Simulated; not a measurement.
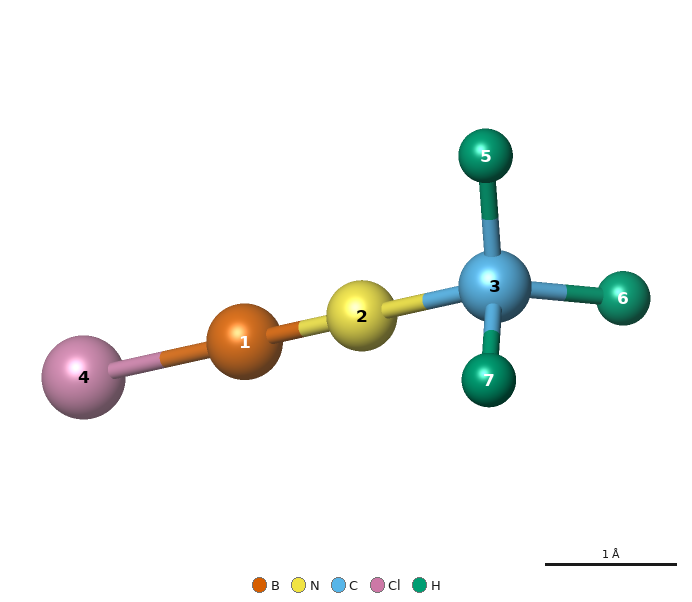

The view is orthographic, and the bar gives the scale. The geometry was computed by an optimisation with PBE0-D4/def2-TZVP.

Reconstruct the coordinates (Å) as seen: x to the right, y up, z towards the viewer, origin at the mean of the atomic positions.

```xyz
7
CH3BClN
B   -1.18  -0.26  -1.07
N   -0.27  -0.06  -0.25
C    0.75   0.17   0.68
Cl  -2.41  -0.53  -2.19
H    0.68   1.17   1.11
H    1.73   0.07   0.21
H    0.70  -0.55   1.50
```

Timing: the PBE0-D4/def2-TZVP relaxation behind this (7 atoms in its input) took 32 s (wall time) on 4 threads of Intel Xeon at 2.5 GHz. The host was shared, so the time is rough. The program was a development build.
